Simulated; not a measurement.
## Run report: Ti$_{3}$Al$_{5}$N$_{8}$, single-point calculation

Ti$_{3}$Al$_{5}$N$_{8}$ (R-3m, 16 atoms in the cell), computed with DFT PBEsol, scalar-relativistic, plane waves, PAW, no spin polarisation.

The structure was built on a prototype by a generator; it need not be a known phase. Figures and captions count atoms from 1; the log counts them from 0 in places.

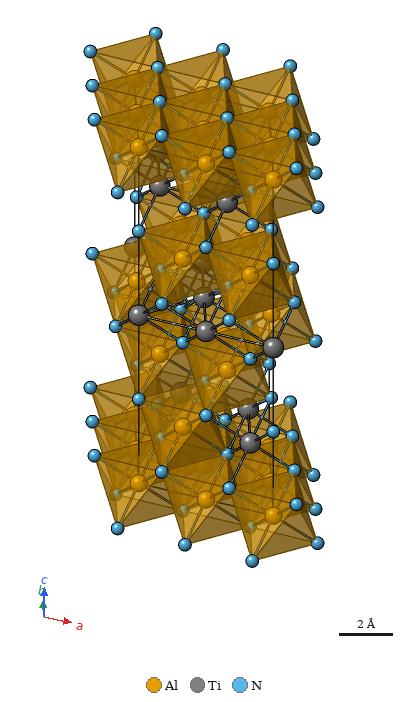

*The structure (polyhedral view of the cell 3 times as large as that of the calculation, set on its symmetry axes, seen at an oblique angle; polyhedra are completed across the faces of the cell).*

### Results in brief

- outcome: converged
- space group (tolerance 0.01 Å): R-3m (166)
- electrons treated: 91
- free energy: −13094.6794 eV
- Fermi energy: 14.948 eV
- gap on the k-point mesh: none (metallic)
- pressure: −0.75 GPa
- largest force (length of the vector): 2.231 eV/Å
- hardware: 4 threads of Arm Neoverse V1, 24 GiB of memory available, shared host
- wall time: 2.9 s (CPU time 9.4 s)
- peak memory: 0.57 GiB

### Remarks

The cell holds an odd number of electrons but the run has no spin polarisation, so it comes out as a metal.

### Input file
```yaml
crystal:
  lattice:
    - [-4.1323975, -4.1323975, 0.0]
    - [0.0, -4.1323975, 4.1323975]
    - [-4.1323975, 0.0, 4.1323975]
  atoms:
    - { symbol: Al, position: [0.5, 0.0, 0.0] }
    - { symbol: Al, position: [0.0, 0.0, 0.0] }
    - { symbol: Al, position: [0.5, 0.5, 0.0] }
    - { symbol: Al, position: [0.0, 0.5, 0.0] }
    - { symbol: Al, position: [0.5, 0.0, 0.5] }
    - { symbol: Ti, position: [0.0, 0.0, 0.5] }
    - { symbol: Ti, position: [0.5, 0.5, 0.5] }
    - { symbol: Ti, position: [0.0, 0.5, 0.5] }
    - { symbol: "N", position: [0.75, 0.25, 0.25] }
    - { symbol: "N", position: [0.25, 0.25, 0.25] }
    - { symbol: "N", position: [0.75, 0.75, 0.25] }
    - { symbol: "N", position: [0.25, 0.75, 0.25] }
    - { symbol: "N", position: [0.75, 0.25, 0.75] }
    - { symbol: "N", position: [0.25, 0.25, 0.75] }
    - { symbol: "N", position: [0.75, 0.75, 0.75] }
    - { symbol: "N", position: [0.25, 0.75, 0.75] }
basis:
  ecutwfc: 420
kpoints:
  mp_grid: { grid: [4, 4, 4] }
hamiltonian:
  xc: pbesol
scf:
  occupations: { method: gaussian, width: 0.1 }
output:
  forces: true
  stress: true
  eigenvalues: true
```

Command:
```bash
dft run input.yaml --threads 4 --pin off --max-ram 10240MiB --backend cpu --events-out ev --progress --plain --runs-dir out
```

### Output
```
Engine: dft, aarch64-unknown-linux-gnu
Pseudopotentials: kind: paw
Pseudopotential: Al, paw, valence charge 3, recommended cutoff 420 eV (normal), Al.paw
Pseudopotential: Ti, paw, valence charge 12, recommended cutoff 420 eV (normal), Ti.paw
Pseudopotential: N, paw, valence charge 5, recommended cutoff 420 eV (normal), N.paw
Functional definition: PBEsol
  exchange = pbesol_x
  correlation = pbesol_c
Crystal: 16 atoms, lattice volume = 141.135 Å³
Basis set: ecut = 420 eV, 2733 PW (Γ), exchange–correlation on 80×80×80 points (8 copies of the dense FFT grid, shifted against one another)
Bands: 62, of which v1, the nominal top of the filled ones, is band 46 counted from 1 (45 counted from 0)
Symmetry: 12 space group operations
Space group: R-3m (ITA 166), of the structure as read, at distance tolerance 5.2e-5 Å
k-points: 13 of 64
Non-local potential: Al, projectors of the file, l = 0: 2, l = 1: 2, l = 2: 1
Non-local potential: Ti, projectors of the file, l = 0: 3, l = 1: 2, l = 2: 3, l = 3: 1
Non-local potential: N, projectors of the file, l = 0: 2, l = 1: 2, l = 2: 1
PAW form: soft (Blöchl's): semilocal exchange-correlation on the pseudo side does not see the compensation charge
PAW frozen core: Al, regenerated for the run's functional, and the local potential with it (the file was generated under x = pbe(κ = 0.804, μ = 0.2195149727645171), c = pbe(β = 0.06672455060314922))
PAW frozen core: Ti, regenerated for the run's functional, and the local potential with it (the file was generated under x = pbe(κ = 0.804, μ = 0.2195149727645171), c = pbe(β = 0.06672455060314922))
PAW frozen core: N, regenerated for the run's functional, and the local potential with it (the file was generated under x = pbe(κ = 0.804, μ = 0.2195149727645171), c = pbe(β = 0.06672455060314922))
PAW one-centre angular grid: Al, 110 points (default); XC on 64 Gauss nodes
PAW one-centre angular grid: Ti, 590 points (default); XC on 64 Gauss nodes
PAW one-centre angular grid: N, 110 points (default); XC on 64 Gauss nodes
Initial density: superposition of atomic densities (neutral atoms: chi_scale 0, normalization atom), corrected by the library's trained network
Initial wavefunctions: pseudopotential atomic-orbital guess
Functional: x = pbesol(κ = 0.804, μ = 0.12345679012345678), c = pbesol(β = 0.046)
SCF iter   1: F=—  HF=-13094.751400 eV  |F-HF|=—  |Δ(HF+E_count)|=         —  Δρ=1.45e-2  dr2=2.41e-1  ethr=1.77e-3  ⟨swp⟩=7.1  Hψ=3611  notcnv=0  defer=10
preconditioner: auto → Kerker (q_TF=auto, 2.536 Å⁻¹)  [metal: Δε(μ)=0.094 eV  Ē_g=10.737 eV  σ=0.100 eV  W_gap=0.44  n_scr=50 (ndim 8)  ℏωp=25.6 eV  f_vac=0.000  D(μ)=3.21/eV (n_scr^D=14)]
SCF iter   2: F=—  HF=-13094.689216 eV  |F-HF|=—  |Δ(HF+E_count)|=   6.22e-2  Δρ=5.64e-3  dr2=3.86e-2  ethr=2.65e-4  ⟨swp⟩=3.0  Hψ=1413  notcnv=0  defer=98
SCF iter   3: F=—  HF=-13094.679825 eV  |F-HF|=—  |Δ(HF+E_count)|=   9.39e-3  Δρ=1.20e-3  dr2=2.12e-3  ethr=4.24e-5  ⟨swp⟩=2.0  Hψ=1104  notcnv=0  defer=98
SCF iter   4: F=—  HF=-13094.679446 eV  |F-HF|=—  |Δ(HF+E_count)|=   3.80e-4  Δρ=2.11e-4  dr2=1.15e-4  ethr=2.33e-6  ⟨swp⟩=2.4  Hψ=997  notcnv=0  defer=98
SCF iter   5: F=—  HF=-13094.679412 eV  |F-HF|=—  |Δ(HF+E_count)|=   3.36e-5  Δρ=5.89e-5  dr2=1.24e-5  ethr=1.26e-7  ⟨swp⟩=2.3  Hψ=1052  notcnv=0  defer=98
SCF iter   6: F=—  HF=-13094.679358 eV  |F-HF|=—  |Δ(HF+E_count)|=   5.45e-5  Δρ=1.86e-5  dr2=8.68e-7  ethr=1.36e-8  ⟨swp⟩=2.0  Hψ=1027  notcnv=0  defer=98
SCF iter   7: F=-13094.679357 eV  HF=-13094.679357 eV  |F-HF|=3.16e-8  |Δ(HF+E_count)|=   3.15e-7  Δρ=4.12e-6  dr2=4.40e-8  ethr=1.10e-10  ⟨swp⟩=12.8  Hψ=4071  notcnv=0
SCF 1 converged in 7 iterations: F = -13094.679357 eV  dr2 = 4.40e-8
  greatest PAW one-centre occupation: 0.999 electrons in one spin orbital (limit 2), on the Ti atom at site 7 (counted from 0), in its partial waves of l = 0
```

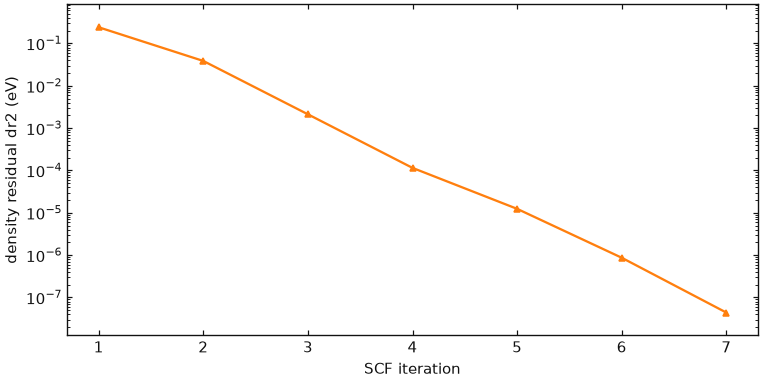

*Convergence of the self-consistent field: density residual dr2 against the SCF iteration.*

The residual falls at every step.

```
SCF converged after 7 iterations
Free energy (F): -13094.679357 eV
Harris-Foulkes:  -13094.679357 eV  (|F-HF|=3.16e-8)
Internal energy: -13094.663360 eV  (E = F + TS)
E sigma→0 (E₀):  -13094.671359 eV
Entropy (-TS):   -0.015997 eV (-1.000 meV/atom)
Fermi energy:    14.947523 eV
--- Per-component energies (eV) ---
  E_band       = -141.296179
  E_kinetic    = 2029.441497
  E_local      = -4422.466100  (includes V_loc(G=0)·N_el)
  E_nonlocal   = 428.991530
  E_hartree    = 1825.734785
  E_xc         = -985.584835
  E_vxc        = -1148.557463  (∫ρ·V_xc dr)
  E_paw        = -6319.179366  (= ΣΔE_a)
  E_vpaw       = -680.178037  (= ΣTr[D̂ρ^β])
  E_aug_tail   = 0.001077  (compensation charges beyond the density's cutoff)
  E_ewald      = -5652.340586
  E_core_change = 0.738639  (= ΣΔE_core)
  E_smearing   = -0.015997  (= −TS)
  E_closure    = -0.000000  (closes the sum)
  Σ components = -13094.679357   (vs F -13094.679357, Δ=0.00e0)
--- Forces (eV/Å), atoms counted from 1 ---
  atom   1  Al     0.00000000     0.00000000    -0.00000000
  atom   2  Al     0.00000000     0.00000000    -0.00000000
  atom   3  Al     0.00000000    -0.00000000    -0.00000000
  atom   4  Al     0.00000000     0.00000000     0.00000000
  atom   5  Al    -0.00000000     0.00000000    -0.00000000
  atom   6  Ti    -0.00000000     0.00000000     0.00000000
  atom   7  Ti    -0.00000000     0.00000000     0.00000000
  atom   8  Ti    -0.00000000    -0.00000000     0.00000000
  atom   9  N      1.24289130    -0.02220007    -1.24289130
  atom  10  N      0.02220007    -1.24289130    -1.24289130
  atom  11  N      1.24289130    -1.24289130    -0.02220007
  atom  12  N      1.28787868    -1.28787868    -1.28787868
  atom  13  N     -1.28787868     1.28787868     1.28787868
  atom  14  N     -1.24289130     1.24289130     0.02220007
  atom  15  N     -0.02220007     1.24289130     1.24289130
  atom  16  N     -1.24289130     0.02220007     1.24289130
  max |Σ_I F_I| component: 6.66e-16 eV/Å
--- Stress (GPa, compression-positive) ---
       -0.749504      -2.271264      -2.271264
       -2.271264      -0.749504       2.271264
       -2.271264       2.271264      -0.749504
  P = ⅓ Tr σ = -0.7495 GPa (-7.495 kbar)
--- Band table (eV; the first three rows and the last of 13) ---
  k-point 0: bands = ["-42.6446", "-42.5745", "-42.5745", "-19.4376", "-19.2868", "-19.2868", "-19.1310", "-19.0443", "-19.0443", "-18.9813", "-18.8123", "-18.8123", "-3.9119", "-0.9836", "-0.9605", "-0.9605", "-0.9401", "-0.7728", "-0.7728", "-0.5769", "4.1004", "5.4500", "5.4500", "5.5945", "6.5343", "6.5343", "6.6262", "9.9528", "9.9596", "9.9596", "10.1195", "10.1195", "10.2026", "10.2026", "10.2425", "10.2497", "10.6290", "10.6583", "10.6583", "11.0510", "11.0510", "12.5670", "12.5701", "12.5701", "13.4992", "13.4992", "13.5013", "15.7899", "15.8080", "15.8080", "16.5240", "17.0445", "17.1053", "17.1053", "18.4391", "18.4391", "18.7529", "18.7729", "18.7729", "18.9640", "19.0552", "19.5346"]
  k-point 1: bands = ["-42.6445", "-42.5745", "-42.5745", "-19.4382", "-19.2868", "-19.2868", "-19.1336", "-19.0440", "-19.0440", "-18.9812", "-18.8122", "-18.8122", "-3.5945", "-1.5930", "-1.1509", "-1.1262", "-1.1262", "-0.6492", "-0.6492", "-0.3913", "4.6695", "5.8768", "5.8768", "6.4517", "6.5119", "6.7169", "6.7169", "8.9082", "9.3156", "9.3156", "9.5559", "9.6386", "9.6386", "10.0544", "10.0544", "10.4721", "10.7272", "10.7272", "11.0144", "11.0144", "11.1003", "11.1695", "12.3439", "12.3439", "14.1618", "14.1618", "14.3061", "15.7805", "15.8831", "15.8831", "17.0451", "17.2315", "17.2315", "17.5214", "18.3394", "18.3394", "18.6486", "18.8360", "18.8361", "18.9274", "19.3762", "19.6538"]
  k-point 2: bands = ["-42.6445", "-42.5745", "-42.5745", "-19.4388", "-19.2867", "-19.2867", "-19.1361", "-19.0438", "-19.0438", "-18.9811", "-18.8122", "-18.8122", "-2.8647", "-2.5432", "-1.3535", "-1.2314", "-1.2314", "-0.5850", "-0.5850", "-0.2267", "5.5680", "6.0706", "6.5916", "6.5916", "6.8948", "6.8948", "7.9147", "8.2964", "8.2964", "8.5427", "8.6925", "9.3318", "9.4741", "9.4741", "9.6825", "9.6825", "10.4695", "10.6892", "10.6892", "11.3229", "11.3229", "11.5499", "12.0830", "12.0830", "14.7062", "14.7062", "14.8677", "15.6872", "15.9543", "15.9543", "17.0449", "17.3279", "17.3279", "18.2660", "18.3003", "18.3003", "18.4264", "18.8099", "18.8099", "19.0596", "19.5913", "19.9039"]
  k-point 12: bands = ["-42.6213", "-42.5979", "-42.5745", "-19.3031", "-19.2556", "-19.1469", "-19.1459", "-19.0783", "-19.0579", "-19.0544", "-18.9701", "-18.8456", "-2.3576", "-2.2495", "-2.0686", "-1.7376", "-0.8465", "-0.6380", "-0.5519", "-0.4651", "6.4238", "6.4345", "6.7669", "7.0446", "7.2733", "7.4242", "7.7175", "7.7329", "8.2430", "8.4943", "8.6042", "8.8415", "9.7385", "9.8442", "9.9301", "10.1169", "10.1418", "10.3132", "10.4005", "10.4081", "10.7351", "11.0406", "11.2691", "11.4000", "15.0987", "15.1418", "15.5812", "15.6559", "16.0381", "16.3171", "16.5747", "16.7520", "16.9178", "17.4480", "17.4648", "17.6343", "18.3644", "18.7402", "19.1097", "20.0829", "20.0836", "21.6212"]
```

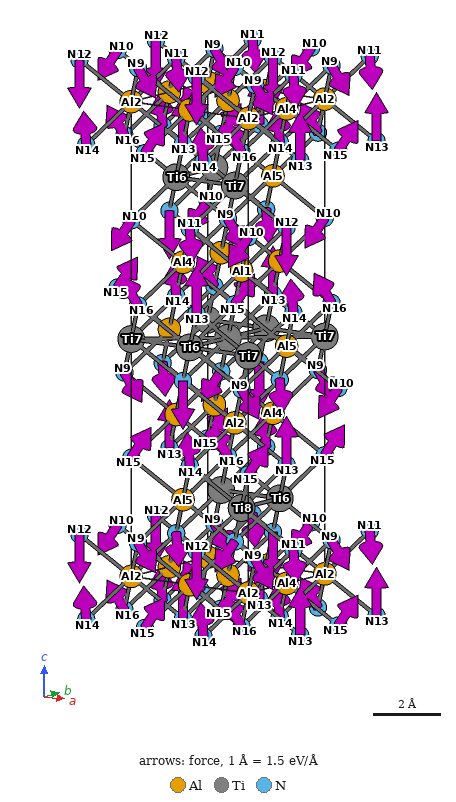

*Forces on the atoms as pink arrows (ball-and-stick view of the cell 3 times as large as that of the calculation, set on its symmetry axes, seen slightly off an axis; bonded neighbours outside the cell are drawn too; atoms are numbered from 1 in the order of the input).*

The largest act on N12, N13 (2.23 eV/Å); N9, N10, N11, N14, N15, N16 (1.76 eV/Å). The geometry is not a stationary point of this energy.
